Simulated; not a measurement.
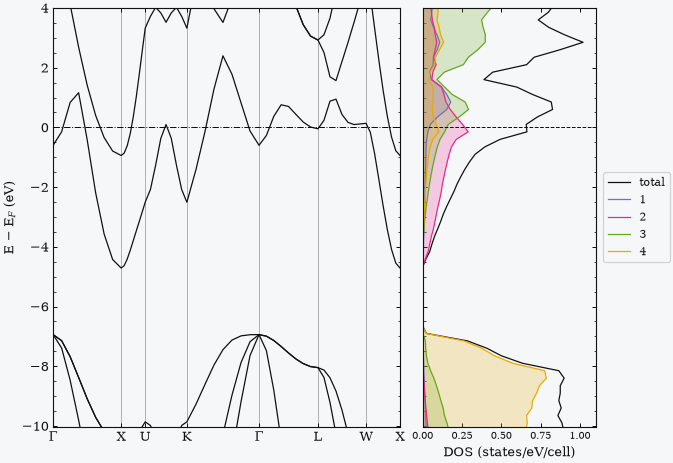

Band structure and density of states. Energies are counted from the Fermi level. The path runs straight from each named point to the next. The partial curves are projected on Löwdin-orthogonalised atomic shells.

Structure: SiN, space group Fm-3m, 2 atoms in the cell, a structure borrowed from another compound.

Method: DFT with r2SCAN, PAW plane waves, no spin polarisation, 15×15×15 k mesh, Fermi-Dirac smearing of 0.1 eV.

### The numbered curves are projections. Which is which? The candidates: N 2p, N 2s, Si 3p, Si 3s.

1 is N 2s; 2 is Si 3s; 3 is Si 3p; 4 is N 2p.

### Does this material conduct, going by its bands?

A metal: 2 bands cross the Fermi level along this path.

The structure was built from a prototype or by substitution, so it need not be a known phase. The electron count is odd and the run has no spin polarisation, so a magnetic state may lie lower. The cell is at 79 GPa in this functional.

The run behind this (2 atoms in its input) took 22 s of wall time on one thread (processor not recorded). The program was a development build.
